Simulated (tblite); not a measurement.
Frequency calculation, with input and output: BN$_{2}$H$_{5}$

The run: frequency calculation of BN$_{2}$H$_{5}$, SMILES NBN. Method and program: GFN1-xTB, R-SCC (tblite 0.8.0).

The geometry was optimised with GFN1-xTB.

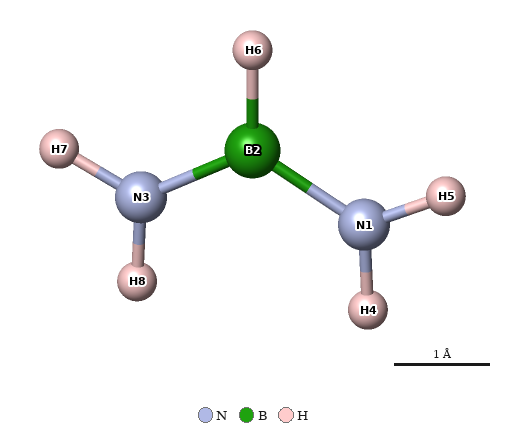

Figure 1. The structure as given in the input (ball-and-stick view, seen at a tilt; atoms are numbered from 1 in the order of the input). Bond lengths as drawn: B–H 1.19 Å, B–N 1.41 Å and H–N 1.00 Å.

### Summary

| quantity | value |
| --- | --- |
| outcome | converged |
| total energy | −10.567835 hartree |
| basis functions | 22 |
| largest force | 0.001 eV/Å |
| HOMO | −10.52 eV |
| LUMO | −4.14 eV |
| zero-point energy | 0.064535 hartree |
| dipole moment | 1.77 D |
| wavenumbers, lowest and highest | 373 and 3637 cm⁻¹ |
| hardware | 1 thread of Intel Xeon @ 2.50GHz (Skylake/Cascade Lake), 16 GiB of memory available, shared host |
| peak memory | 0.068 GiB |

### The input (calc.py)
```python
import json
import numpy as np
from tblite.interface import Calculator
from tblite.interface import symbols_to_numbers
from ase.data import atomic_masses

symbols = list(map(str, np.loadtxt("start.xyz", skiprows=2, usecols=0, dtype=str, ndmin=1)))
numbers = np.array(symbols_to_numbers(symbols))
positions = np.loadtxt("start.xyz", skiprows=2, usecols=(1, 2, 3), ndmin=2) / 0.529177210903

calculator = Calculator("GFN1-xTB", numbers, positions, charge=0, uhf=0)
calculator.set("verbosity", 0)
calculator.set("accuracy", 0.01)
sp = calculator.singlepoint()
h = 0.005  # bohr
n = positions.size
H, D = np.zeros((n, n)), np.zeros((n, 3))
for a in range(n):
    g, d = [], []
    for sign in (1, -1):
        x = positions.ravel().copy()
        x[a] += sign * h
        calculator.update(x.reshape(-1, 3))
        y = calculator.singlepoint()
        g.append(y.get('gradient').ravel())
        d.append(y.get('dipole'))
    H[a], D[a] = (g[0] - g[1]) / (2 * h), (d[0] - d[1]) / (2 * h)
mass = np.repeat(atomic_masses[numbers], 3)
H = (H + H.T) / 2 / np.sqrt(np.outer(mass, mass))
# project out translations and rotations
com = positions - atomic_masses[numbers] @ positions / atomic_masses[numbers].sum()
T = [np.tile(v, len(numbers)) for v in np.eye(3)] + [np.cross(com, v).ravel() for v in np.eye(3)]
U, sv, _ = np.linalg.svd((np.array(T) * np.sqrt(mass)).T)
Q = U[:, (sv > 1e-3 * sv.max()).sum():]
w, V = np.linalg.eigh(Q.T @ H @ Q)
freq = np.sign(w) * np.sqrt(np.abs(w)) * 5140.487
inten = (((Q @ V).T / np.sqrt(mass)) @ D) ** 2
inten = inten.sum(axis=1) * 974.88
print(f"E = {sp.get('energy'):.8f} Eh, max gradient {np.abs(sp.get('gradient')).max():.2e} Eh/bohr")
print("mode   frequency/cm^-1   IR/(km/mol)")
for i, (v, s) in enumerate(zip(freq, inten), 1):
    print(f"{i:4d} {v:14.2f} {s:14.3f}")
zpe = freq[freq > 0].sum() / 2 / 219474.63
print(f"imaginary modes: {(freq < -10).sum()}, zero-point energy {zpe:.6f} Eh = {zpe * 27.211386:.4f} eV")
out = {k: np.asarray(sp.get(k)).tolist() for k in ("energy", "gradient", "charges", "dipole", "orbital-energies", "orbital-occupations")}
out.update(symbols=symbols, positions=(positions * 0.529177210903).tolist(), frequencies=freq.tolist(), intensities=inten.tolist(), zpe=zpe)
json.dump(out, open("results.json", "w"))
```

### File start.xyz
```
8
start geometry
N     -0.953840     0.505293    -0.571453
B      0.210986     0.422867     0.219630
N      0.832168    -0.831503     0.393159
H     -1.365591    -0.291145    -1.020510
H     -1.436445     1.368272    -0.729162
H      0.661270     1.393570     0.731146
H      1.660320    -0.949599     0.943366
H      0.483233    -1.674955    -0.021977
```

Launch command:
```bash
python calc.py
```

### Output
```
E = -10.56783483 Eh, max gradient 1.27e-05 Eh/bohr
mode   frequency/cm^-1   IR/(km/mol)
   1         372.58          4.796
   2         383.48          0.007
   3         398.45        696.942
   4         488.91          0.000
   5         523.00          9.354
   6         787.94          4.330
   7         833.90         13.588
   8         910.53         40.971
   9        1068.80          0.222
  10        1173.57         93.569
  11        1366.30        255.472
  12        1537.56         53.142
  13        1540.60        376.010
  14        2571.38        151.751
  15        3548.58         13.083
  16        3550.15          0.267
  17        3635.14          2.660
  18        3636.69          0.020
imaginary modes: 0, zero-point energy 0.064535 Eh = 1.7561 eV
```

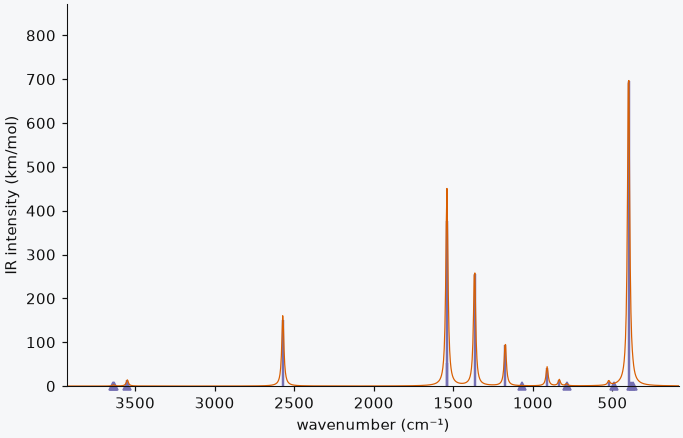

Figure 2. Harmonic infrared spectrum, unscaled: sticks (degenerate modes added up, dark ones marked on the axis) with a Lorentzian envelope of 16 cm⁻¹ full width, scaled to the tallest stick. 18 modes from 373 to 3637 cm⁻¹, none imaginary. The strongest line is at 398 cm⁻¹ (697 km/mol).

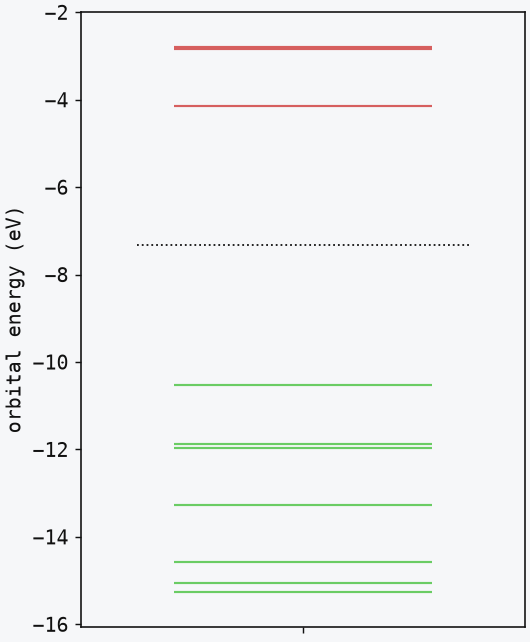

Figure 3. Orbital energies near the frontier; the dotted line parts filled from empty levels, and levels within 0.02 eV of each other stand side by side. Highest filled −10.52 eV, lowest empty −4.14 eV, 6.38 eV apart.

The tblite run behind this (8 atoms in its input) took 0.34 s (wall time) on one thread of Intel Xeon Platinum 8259CL (Skylake/Cascade Lake). The machine was shared with other jobs, which can slow a run.
